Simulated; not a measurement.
# Is the response still linear at 0.3 V/Å? 1T-BiSCl bilayer, AA

The dipole of a slab grows in proportion to a weak field along its normal. Does the weak-field slope carry to a strong field?

**Method.** Plane waves with PAW datasets (the program's set soft_2), PBE-D3(BJ); atoms held at their relaxed places, 18 Å of vacuum, dipole correction, cell area 13.98 Å², 12×12 k-points, smearing 0.05 eV. Without field the slab has a gap of 1.58 eV.

| run | field (V/Å) | dipole (e·Å) |
| --- | --- | --- |
| run 1 | −0.05 | 0.00981 |
| run 2 | 0.00 | 0.04605 |
| run 3 | 0.05 | 0.08226 |
| run 4 | 0.10 | 0.11844 |
| run 5 | 0.30 | ? |

**Question.** What value belongs in the row marked “?”, and how far can the other rows tell?

A least-squares line through the 4 rows shown has slope 0.724200 and intercept 0.046035; no row lies more than 0.00002 e·Å off it. A perfect conductor with that slope would be 180.95 × 0.72420 / 13.98 = 9.37 Å thick. At 0.30 it gives 0.724200 × 0.30 + 0.046035 = 0.26330 e·Å, beyond the rows fitted. Rounding and scatter of the rows alone allow about ±0.00006 e·Å there.

The run itself gives 0.26301 e·Å: a miss of −0.00029 e·Å. That is under 1 % of the induced dipole, so the response is still linear.

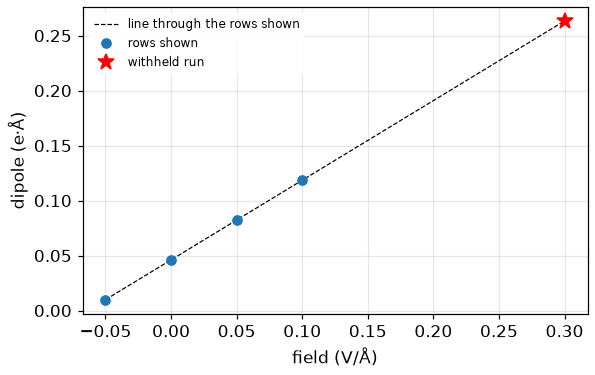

The fit and the withheld run.

**Limits.** Ions are held, so this is the electronic response. Of the series that stay linear within 1 %, this collection keeps about one in seven, and it keeps all that bend. Spin-orbit coupling is left out, which changes the bands of elements this heavy.

Wall times in the study that this comes from, which may hold more runs than are used here (BiSCl, 6 atoms, k-mesh 12×12×1, cutoff 420 eV), all on 4 threads of Intel Xeon Platinum 8488C (Sapphire Rapids), shared host:

| run | level | runs | wall time |
| --- | --- | --- | --- |
| cell relaxation | PBE-D3(BJ) | 1 | 60 s |
| SCF, bands and DOS | PBE-D3(BJ) | 2 | 16 to 17 s each |
| SCF and bands | PBE-D3(BJ) | 4 | 9 to 9.6 s each |
| SCF and bands | PBE, spin-orbit | 2 | 56 to 71 s each |
